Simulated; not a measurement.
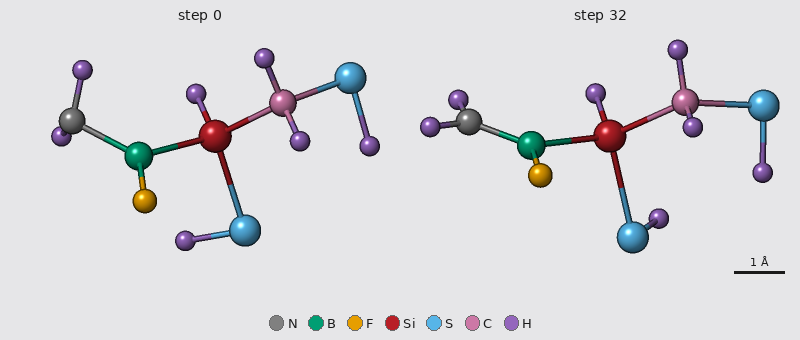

The structure of CH7BFNS2Si before (left) and after (right) a relaxation, at one scale.

A ball-and-stick model, seen from a free direction.

The run was meant to prepare an end point of a later path (torsion) calculation, from a guessed geometry; whether the relaxed structure still is that end point isn't judged here.

These are results of an electronic-structure code, RKS PBE0/6-31G, not measurements. (no spin polarisation; force threshold 0.015 eV/Å; at most 40 steps)

Q: Summarise the run.

A: Over 30 accepted moves (32 points after the start) the energy falls by 57.3 kcal/mol. The largest force component goes from 3.3 to 0.0084 eV/Å. The line search rejected the trial steps at points 9, 16 of the run, counted from 0. An H atom moves most after the best rigid fit: 1.71 Å. By element the largest moves are H 1.71 Å, S 0.62 Å, F 0.55 Å, B 0.28 Å, C 0.14 Å, N 0.11 Å. Among the contacts that change: B–N 1.569 → 1.391 Å, B–F 1.475 → 1.384 Å, H–Si 1.422 → 1.507 Å, H–S 1.457 → 1.379 Å. Among the angles between lasting bonds that change: B–N–H 104.1° → 123.0°, B–N–H 105.2° → 122.1°, N–B–Si 117.3° → 123.2°. Among other motions, groups turn about S–Si by about 90°.

The PBE0/6-31G relaxation behind this (14 atoms in its input) took 3.7 min on one thread of Intel Xeon Platinum 8488C (Sapphire Rapids), with a peak memory of 0.26 GiB. Command: `dft run input.yaml --threads 1 --pin off --max-ram 2048MiB --backend cpu --events-out ev --progress --plain --runs-dir out`. The host was shared, and the program was a development build.
